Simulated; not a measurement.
**Geometry relaxation of CH$_{3}$AlFS (charge +1)**

- system: CH$_{3}$AlFS, charge +1, SMILES [CH2+][S][AlH][F]
- method: RKS PBE0-D4/STO-3G

It belongs to a series of runs on one base structure; here: end point A relaxed. Figures and captions count atoms from 1; the log counts them from 0 in places.

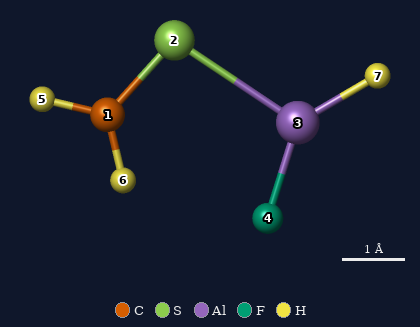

The starting structure (ball-and-stick view, seen on its broad side; atoms are numbered from 1 in the order of the input). Sticks mark near contacts. Bond lengths as drawn: Al–F 1.63 Å, Al–H 1.50 Å, Al–S 2.40 Å, C–H 1.09 Å and C–S 1.62 Å.

The input
```yaml
crystal:
  periodic: [false, false, false]
  atoms:
    - { symbol: C, position_ang: [-0.45859, 1.35922, 0.3663] }
    - { symbol: S, position_ang: [1.06913, 0.83902, 0.19099] }
    - { symbol: Al, position_ang: [0.59641, -1.43926, -0.39057] }
    - { symbol: F, position_ang: [-1.02277, -1.58227, -0.38192] }
    - { symbol: H, position_ang: [-0.62761, 2.39533, 0.64232] }
    - { symbol: H, position_ang: [-1.34664, 0.74036, 0.22331] }
    - { symbol: H, position_ang: [1.79006, -2.3124, -0.65045] }
total_charge: 1
basis:
  gaussian: { orbitals: STO-3G }
hamiltonian:
  xc: pbe0
  dispersion: d4
relax:
  f_tol: 0.015
  max_steps: 40
```

Machine: 1 thread of Intel Xeon @ 2.50GHz (Skylake/Cascade Lake), 189 GiB of memory available, shared host.

Launch command:
```bash
dft run input.yaml --threads 1 --pin off --max-ram 2048MiB --backend cpu --events-out ev --progress --plain --runs-dir out
```

Output
```
The last accepted step is kept in [file] (removed where the run ends without a failure and the disk answers)
Engine: dft, x86_64-unknown-linux-gnu
Functional definition: PBE0
  parameter a = 0.25
  parameter kappa = 0.804
  parameter beta = 0.06672455060314922
  exchange = (1 - a)*pbe_x(kappa = kappa, mu = beta*pi^2/3) + a*exact_x
  correlation = pbe_c(beta = beta)
410 factors; integrals over basis functions are off by at most 2.4e-5 eV
mean field evaluation 1: about -20965.2332 eV, gradient 2.8e1 eV
mean field evaluation 2: about -20862.3551 eV, gradient 1.7e2 eV
mean field evaluation 4: about -20968.7983 eV, gradient 8.9e0 eV
mean field evaluation 8: about -20969.0195 eV, gradient 2.2e-1 eV
mean field evaluation 16: about -20969.0197 eV, gradient 2.1e-6 eV
mean field -20969.01974421 eV, -770.5972622877 hartree, gradient 2.1e-6 eV, S^2 0.000000; 0 other end points of the search recorded, 0 dependent functions left out
the calculation of the forces begins
reference -20969.01975905 eV, -770.5972628331 hartree; 23, 23 occupied and 8, 8 virtual orbitals, 410 factors
relax step   1: F+E_penalty+E_count = -20969.12550515 eV  Δ(F+E_penalty+E_count) = +0.000e0 eV  max|allowed force component| = 1.486e0 eV/Å  Δτ_max = 0.0000 Å  (24 SCF iters, accepted)
these checks for a lower state are left out or cut short: starts, cluster_reference, orbital_swaps, neighbouring_geometries, increment
410 factors; integrals over basis functions are off by at most 1.6e-5 eV
mean field -20969.03177745 eV, -770.5977045009 hartree, gradient 4.8e-6 eV, S^2 0.000000; 0 other end points of the search recorded, 0 dependent functions left out
the calculation of the forces begins
reference -20969.03179256 eV, -770.5977050562 hartree; 23, 23 occupied and 8, 8 virtual orbitals, 410 factors
relax step   2: F+E_penalty+E_count = -20969.13824265 eV  Δ(F+E_penalty+E_count) = -1.274e-2 eV  max|allowed force component| = 8.970e-1 eV/Å  Δτ_max = 0.1446 Å  (27 SCF iters, accepted)
these checks for a lower state are left out or cut short: starts, cluster_reference, orbital_swaps, neighbouring_geometries, increment
410 factors; integrals over basis functions are off by at most 1.9e-5 eV
mean field -20968.94996205 eV, -770.5946978404 hartree, gradient 2.7e-5 eV, S^2 0.000000; 0 other end points of the search recorded, 0 dependent functions left out
the calculation of the forces begins
reference -20968.94997718 eV, -770.5946983967 hartree; 23, 23 occupied and 8, 8 virtual orbitals, 410 factors
relax step   3: F+E_penalty+E_count = -20969.05621276 eV  Δ(F+E_penalty+E_count) = +8.203e-2 eV  max|allowed force component| = 1.604e0 eV/Å  Δτ_max = 0.1535 Å  (25 SCF iters, rejected (line search))
these checks for a lower state are left out or cut short: starts, cluster_reference, orbital_swaps, neighbouring_geometries, increment
410 factors; integrals over basis functions are off by at most 2.2e-5 eV
mean field evaluation 32: about -20969.1352 eV, gradient 2.8e-2 eV
mean field -20969.10571013 eV, -770.6004214769 hartree, gradient 9.3e-6 eV, S^2 0.000000; 0 other end points of the search recorded, 0 dependent functions left out
the calculation of the forces begins
reference -20969.10572517 eV, -770.6004220295 hartree; 23, 23 occupied and 8, 8 virtual orbitals, 410 factors
relax step   4: F+E_penalty+E_count = -20969.21257773 eV  Δ(F+E_penalty+E_count) = -7.434e-2 eV  max|allowed force component| = 4.302e-1 eV/Å  Δτ_max = 0.0767 Å  (25 SCF iters, accepted)
these checks for a lower state are left out or cut short: starts, cluster_reference, orbital_swaps, neighbouring_geometries, increment
410 factors; integrals over basis functions are off by at most 2.6e-5 eV
mean field -20969.11796608 eV, -770.6008718748 hartree, gradient 1.8e-5 eV, S^2 0.000000; 0 other end points of the search recorded, 0 dependent functions left out
the calculation of the forces begins
reference -20969.11798093 eV, -770.6008724205 hartree; 23, 23 occupied and 8, 8 virtual orbitals, 410 factors
relax step   5: F+E_penalty+E_count = -20969.22508391 eV  Δ(F+E_penalty+E_count) = -1.251e-2 eV  max|allowed force component| = 4.364e-1 eV/Å  Δτ_max = 0.1000 Å  (25 SCF iters, accepted)
these checks for a lower state are left out or cut short: starts, cluster_reference, orbital_swaps, neighbouring_geometries, increment
410 factors; integrals over basis functions are off by at most 2.7e-5 eV
mean field -20969.11355006 eV, -770.6007095889 hartree, gradient 1.1e-5 eV, S^2 0.000000; 0 other end points of the search recorded, 0 dependent functions left out
the calculation of the forces begins
reference -20969.11356495 eV, -770.6007101364 hartree; 23, 23 occupied and 8, 8 virtual orbitals, 410 factors
relax step   6: F+E_penalty+E_count = -20969.22060167 eV  Δ(F+E_penalty+E_count) = +4.482e-3 eV  max|allowed force component| = 1.932e-1 eV/Å  Δτ_max = 0.1139 Å  (26 SCF iters, rejected (line search))
these checks for a lower state are left out or cut short: starts, cluster_reference, orbital_swaps, neighbouring_geometries, increment
410 factors; integrals over basis functions are off by at most 2.7e-5 eV
mean field -20969.12250116 eV, -770.6010385361 hartree, gradient 8.7e-5 eV, S^2 0.000000; 0 other end points of the search recorded, 0 dependent functions left out
the calculation of the forces begins
reference -20969.12251602 eV, -770.6010390819 hartree; 23, 23 occupied and 8, 8 virtual orbitals, 410 factors
relax step   7: F+E_penalty+E_count = -20969.22970300 eV  Δ(F+E_penalty+E_count) = -4.619e-3 eV  max|allowed force component| = 3.478e-1 eV/Å  Δτ_max = 0.0162 Å  (23 SCF iters, accepted)
these checks for a lower state are left out or cut short: starts, cluster_reference, orbital_swaps, neighbouring_geometries, increment
410 factors; integrals over basis functions are off by at most 2.6e-5 eV
mean field -20969.12519563 eV, -770.6011375557 hartree, gradient 6.6e-6 eV, S^2 0.000000; 0 other end points of the search recorded, 0 dependent functions left out
the calculation of the forces begins
reference -20969.12521050 eV, -770.6011381023 hartree; 23, 23 occupied and 8, 8 virtual orbitals, 410 factors
relax step   8: F+E_penalty+E_count = -20969.23249393 eV  Δ(F+E_penalty+E_count) = -2.791e-3 eV  max|allowed force component| = 1.288e-1 eV/Å  Δτ_max = 0.0390 Å  (25 SCF iters, accepted)
these checks for a lower state are left out or cut short: starts, cluster_reference, orbital_swaps, neighbouring_geometries, increment
410 factors; integrals over basis functions are off by at most 2.8e-5 eV
mean field evaluation 64: about -20969.1540 eV, gradient 4.9e-1 eV
mean field -20969.12563342 eV, -770.6011536442 hartree, gradient 8.7e-5 eV, S^2 0.000000; 0 other end points of the search recorded, 0 dependent functions left out
the calculation of the forces begins
reference -20969.12564826 eV, -770.6011541897 hartree; 23, 23 occupied and 8, 8 virtual orbitals, 410 factors
relax step   9: F+E_penalty+E_count = -20969.23301423 eV  Δ(F+E_penalty+E_count) = -5.203e-4 eV  max|allowed force component| = 1.130e-1 eV/Å  Δτ_max = 0.0113 Å  (23 SCF iters, accepted)
these checks for a lower state are left out or cut short: starts, cluster_reference, orbital_swaps, neighbouring_geometries, increment
410 factors; integrals over basis functions are off by at most 2.8e-5 eV
mean field -20969.12671721 eV, -770.6011934728 hartree, gradient 8.7e-5 eV, S^2 0.000000; 0 other end points of the search recorded, 0 dependent functions left out
the calculation of the forces begins
reference -20969.12673207 eV, -770.6011940190 hartree; 23, 23 occupied and 8, 8 virtual orbitals, 410 factors
relax step  10: F+E_penalty+E_count = -20969.23405762 eV  Δ(F+E_penalty+E_count) = -1.043e-3 eV  max|allowed force component| = 2.338e-2 eV/Å  Δτ_max = 0.0132 Å  (23 SCF iters, accepted)
these checks for a lower state are left out or cut short: starts, cluster_reference, orbital_swaps, neighbouring_geometries, increment
410 factors; integrals over basis functions are off by at most 2.8e-5 eV
mean field -20969.12675409 eV, -770.6011948282 hartree, gradient 1.2e-5 eV, S^2 0.000000; 0 other end points of the search recorded, 0 dependent functions left out
the calculation of the forces begins
reference -20969.12676895 eV, -770.6011953744 hartree; 23, 23 occupied and 8, 8 virtual orbitals, 410 factors
relax step  11: F+E_penalty+E_count = -20969.23408245 eV  Δ(F+E_penalty+E_count) = -2.483e-5 eV  max|allowed force component| = 1.431e-2 eV/Å  Δτ_max = 0.0018 Å  (20 SCF iters, accepted)
```

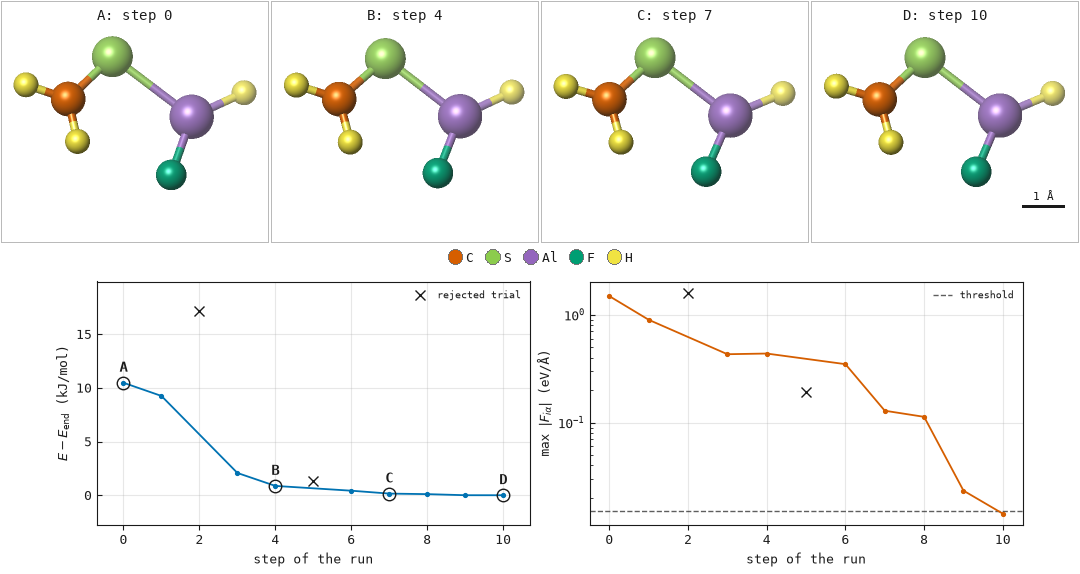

Frames of the relaxation (ball-and-stick view, seen at a tilt) above the curves, on which the letters mark them (the first geometry is step 0 here and step 1 in the log).

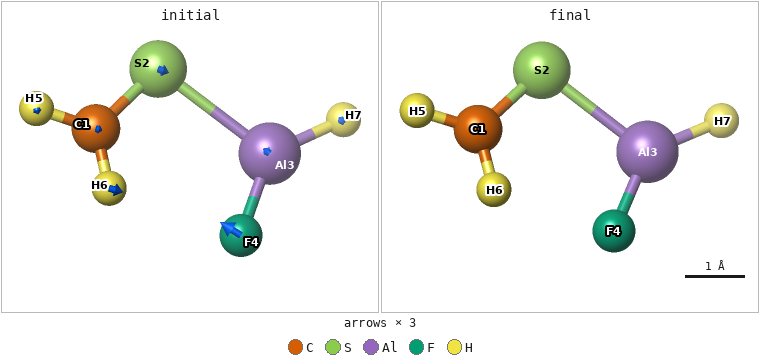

Before (left) and after (right) the relaxation, at one scale (ball-and-stick view, seen at a tilt). The blue arrows give the displacements, magnified 3 times. The energy falls by 10.5 kJ/mol in 10 geometry steps. The largest force component goes from 1.5 to 0.014 eV/Å. The line search rejected the trial steps at points 2, 5 (counted from 0) and went back. The largest move after the best rigid fit is that of F4, 0.14 Å. Largest moves by element: F 0.14 Å, H 0.09 Å, S 0.07 Å, Al 0.05 Å, C 0.04 Å. Among the contacts that change: S2–Al3 2.398 → 2.287 Å, C1–H5 1.085 → 1.106 Å, Al3–H7 1.502 → 1.484 Å, C1–S2 1.623 → 1.635 Å. Among the angles that change: S2–C1–H6 124.7° → 121.7°, S2–Al3–F4 106.2° → 103.4°, S2–C1–H5 118.7° → 121.2°. (Atoms are counted from 1 in the order of the input.)

```
410 factors; integrals over basis functions are off by at most 2.8e-5 eV
mean field -20969.12675409 eV, -770.6011948282 hartree, gradient 1.2e-5 eV, S^2 0.000000; 1 other end points of the search recorded, 0 dependent functions left out
the calculation of the forces begins
reference -20969.12676895 eV, -770.6011953744 hartree; 23, 23 occupied and 8, 8 virtual orbitals, 410 factors
Total energy: -20969.23409731 eV, -770.6051396188 hartree
Atom 0 at    -0.450138     1.322582     0.355684 Å, force    -0.001922     0.000952     0.000635 eV/Å
Atom 1 at     1.079478     0.774243     0.172643 Å, force    -0.014305     0.000232     0.000426 eV/Å
Atom 2 at     0.605068    -1.393750    -0.378316 Å, force    -0.000757     0.010090     0.002633 eV/Å
Atom 3 at    -1.007718    -1.443495    -0.349002 Å, force    -0.003178     0.001950     0.000644 eV/Å
Atom 4 at    -0.652628     2.373499     0.634298 Å, force     0.009247    -0.003807    -0.001395 eV/Å
Atom 5 at    -1.329604     0.659855     0.206697 Å, force     0.003952    -0.003468    -0.001164 eV/Å
Atom 6 at     1.755532    -2.292932    -0.642025 Å, force     0.006964    -0.005949    -0.001779 eV/Å
Dipole moment:     0.046078     0.121788     0.030518 e Å
```

Trajectory as extended XYZ (Å, eV, eV/Å), 11 frames, from step=1 to step=11
```
7
Properties=species:S:1:pos:R:3:forces:R:3 step=1 energy=-20969.12550
C    -0.4586    1.3592    0.3663    0.4484   0.0524  -0.0107
S     1.0691    0.8390    0.1910   -0.0142  -1.4863  -0.3814
Al    0.5964   -1.4393   -0.3906    0.0531   0.5920   0.1545
F    -1.0228   -1.5823   -0.3819    0.6018   0.2323   0.0416
H    -0.6276    2.3953    0.6423   -0.3148   0.7888   0.2169
H    -1.3466    0.7404    0.2233   -0.5130  -0.4311  -0.0927
H     1.7901   -2.3124   -0.6504   -0.2612   0.2519   0.0719
7
Properties=species:S:1:pos:R:3:forces:R:3 step=2 energy=-20969.13824
C    -0.4954    1.3767    0.3185   -0.0824  -0.5284   0.7502
S     0.9945    0.7170    0.1701    0.4659   0.5789  -0.0927
Al    0.6682   -1.4625   -0.3919   -0.8970   0.0301  -0.0075
F    -0.9542   -1.4810   -0.3798    0.3164  -0.3216  -0.0682
H    -0.6019    2.4254    0.6557    0.0304   0.0810  -0.2745
H    -1.4358    0.7818    0.2853    0.1396   0.0691  -0.3452
H     1.8245   -2.3572   -0.6578    0.0272   0.0909   0.0379
7
Properties=species:S:1:pos:R:3:forces:R:3 step=3 energy=-20969.05621 accepted=F
C    -0.4739    1.3333    0.4641   -1.0217   0.9771  -1.6042
S     1.0270    0.7424    0.1610    0.0812   0.0092   0.3914
Al    0.6460   -1.4493   -0.4038   -0.6179   0.1420   0.1263
F    -0.9744   -1.5177   -0.3572    0.3719  -0.1163  -0.0719
H    -0.6088    2.4629    0.6055    0.1682  -1.4895   0.3581
H    -1.4288    0.7621    0.1952    1.0328   0.3885   0.7952
H     1.8129   -2.3336   -0.6649   -0.0145   0.0889   0.0051
7
Properties=species:S:1:pos:R:3:forces:R:3 step=4 energy=-20969.21258
C    -0.4744    1.3420    0.3452   -0.0598   0.1144   0.3295
S     1.0415    0.7514    0.1769    0.0909   0.0381  -0.0703
Al    0.6386   -1.4353   -0.3809   -0.4302   0.1692   0.0120
F    -0.9798   -1.4623   -0.3689    0.1988  -0.1701  -0.0237
H    -0.6235    2.4047    0.6350    0.0102  -0.1835  -0.1406
H    -1.3970    0.7265    0.2488    0.1875  -0.0118  -0.1380
H     1.7946   -2.3269   -0.6562    0.0026   0.0437   0.0310
7
Properties=species:S:1:pos:R:3:forces:R:3 step=5 energy=-20969.22508
C    -0.4467    1.3377    0.3560    0.0247  -0.3529  -0.0761
S     1.0692    0.7611    0.1467    0.0425   0.2168   0.0927
Al    0.5862   -1.4015   -0.3735    0.4364  -0.1706  -0.1194
F    -1.0176   -1.4918   -0.3626   -0.2731   0.0407   0.0289
H    -0.6389    2.3790    0.6626    0.0067   0.1452  -0.0083
H    -1.3261    0.6793    0.1965   -0.1122   0.0922   0.0558
H     1.7739   -2.2638   -0.6256   -0.1250   0.0286   0.0263
7
Properties=species:S:1:pos:R:3:forces:R:3 step=6 energy=-20969.22060 accepted=F
C    -0.4544    1.3269    0.3745   -0.0436   0.1547   0.0005
S     1.0675    0.7583    0.1959    0.0244  -0.0181  -0.0951
Al    0.6041   -1.4066   -0.3871    0.0222   0.0101   0.0763
F    -1.0080   -1.4643   -0.4123    0.0119  -0.0085   0.0209
H    -0.6387    2.4058    0.5596    0.0089  -0.1932   0.0974
H    -1.3449    0.6659    0.3080    0.0026   0.0483  -0.1007
H     1.7745   -2.2859   -0.6386   -0.0264   0.0067   0.0006
7
Properties=species:S:1:pos:R:3:forces:R:3 step=7 energy=-20969.22970
C    -0.4473    1.3312    0.3555    0.0394  -0.1960  -0.0436
S     1.0735    0.7648    0.1539   -0.0022   0.1302   0.0625
Al    0.5901   -1.3994   -0.3749    0.3478  -0.1142  -0.0849
F    -1.0161   -1.4764   -0.3579   -0.2089   0.0282   0.0208
H    -0.6418    2.3756    0.6540    0.0051   0.0970  -0.0071
H    -1.3280    0.6741    0.1992   -0.0823   0.0365   0.0340
H     1.7696   -2.2700   -0.6298   -0.0989   0.0185   0.0184
7
Properties=species:S:1:pos:R:3:forces:R:3 step=8 energy=-20969.23249
C    -0.4490    1.3294    0.3571   -0.0005  -0.1288  -0.0323
S     1.0780    0.7719    0.1692   -0.0114   0.0893   0.0276
Al    0.6069   -1.4002   -0.3797   -0.0526   0.0822   0.0174
F    -1.0062   -1.4401   -0.3475   -0.0033  -0.0160  -0.0033
H    -0.6629    2.3780    0.6384    0.0858  -0.0189  -0.0119
H    -1.3229    0.6606    0.2055   -0.0420   0.0093   0.0068
H     1.7561   -2.2997   -0.6431    0.0240  -0.0172  -0.0042
7
Properties=species:S:1:pos:R:3:forces:R:3 step=9 energy=-20969.23301
C    -0.4466    1.3223    0.3487    0.0217   0.0078   0.1130
S     1.0861    0.7766    0.1728   -0.1026  -0.0086  -0.0263
Al    0.6008   -1.3935   -0.3767    0.0632   0.0634   0.0060
F    -1.0118   -1.4349   -0.3483   -0.0264   0.0023   0.0064
H    -0.6606    2.3701    0.6362    0.0531  -0.0442  -0.0537
H    -1.3205    0.6504    0.2085   -0.0065  -0.0034  -0.0440
H     1.7525   -2.2910   -0.6411   -0.0025  -0.0174  -0.0014
7
Properties=species:S:1:pos:R:3:forces:R:3 step=10 energy=-20969.23406
C    -0.4498    1.3221    0.3555   -0.0044   0.0019   0.0012
S     1.0797    0.7734    0.1722   -0.0211   0.0019   0.0012
Al    0.6044   -1.3946   -0.3785   -0.0073   0.0234   0.0058
F    -1.0086   -1.4424   -0.3487    0.0015  -0.0032  -0.0006
H    -0.6523    2.3731    0.6343    0.0121  -0.0060  -0.0023
H    -1.3297    0.6597    0.2067    0.0098  -0.0029  -0.0011
H     1.7564   -2.2914   -0.6416    0.0093  -0.0151  -0.0041
7
Properties=species:S:1:pos:R:3:forces:R:3 step=11 energy=-20969.23408
C    -0.4501    1.3226    0.3557   -0.0019   0.0010   0.0006
S     1.0795    0.7742    0.1726   -0.0143   0.0002   0.0004
Al    0.6051   -1.3938   -0.3783   -0.0008   0.0101   0.0026
F    -1.0077   -1.4435   -0.3490   -0.0032   0.0019   0.0006
H    -0.6526    2.3735    0.6343    0.0092  -0.0038  -0.0014
H    -1.3296    0.6599    0.2067    0.0040  -0.0035  -0.0012
H     1.7555   -2.2929   -0.6420    0.0070  -0.0059  -0.0018
```

Results in brief

```tsv
quantity	value
outcome	converged
total energy	−20969.2341 eV
mean-field energy	−20969.1268 eV
largest force (length of the vector) at the end	0.014 eV/Å
wall time	39 s
peak memory	0.15 GiB
```
